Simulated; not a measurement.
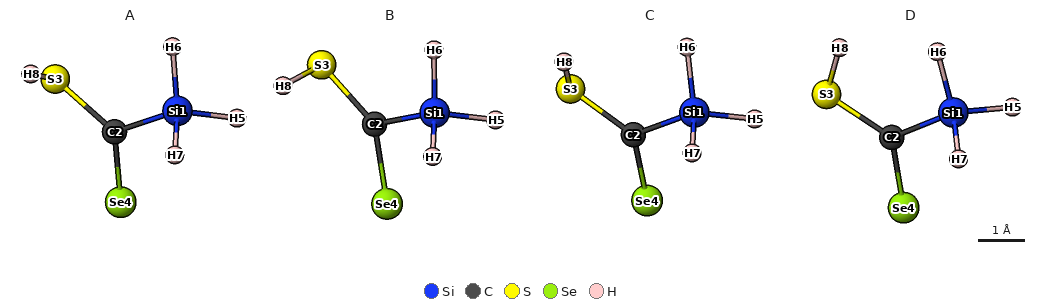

4 geometries from one relaxation of CH4SSeSi (coarse preliminary run), in shuffled order. A ball-and-stick model, seen at a tilt.

The start comes from a force field.

These are results of RKS PBE-D4/def2-SVP, not measurements. (force threshold 0.03 eV/Å; at most 200 steps)

**Put them in the order of the run, from the start to the converged end.**

B, A, C, D. They are steps 0, 3, 5, 14, at +28.6 kcal/mol, +9.70 kcal/mol, +2.68 kcal/mol relative to the last. After 14 geometry steps the energy has fallen by 28.6 kcal/mol. Largest force component: 2.1 eV/Å at the start, 0.023 eV/Å at the end. The forces were under the threshold at step 8 (counted from 0), but the run went on from there. The largest move after the best rigid fit is that of H8, 1.16 Å. Largest moves by element: H 1.16 Å, S 0.74 Å, Se 0.35 Å, C 0.30 Å, Si 0.06 Å. Among the contacts that change: Si1–Se4 2.836 → 3.156 Å, S3–Se4 3.388 → 3.081 Å, S3–H8 1.472 → 1.371 Å, Si1–C2 1.816 → 1.903 Å. Among the angles between lasting bonds that change: S3–C2–Se4 138.1° → 121.2°, Si1–C2–Se4 101.6° → 117.1°, C2–S3–H8 90.2° → 98.4°. Among other motions, groups turn about C2–S3 by about 90°. Cost: 15 s on 4 threads of AMD EPYC 7B13, with other jobs on the host.
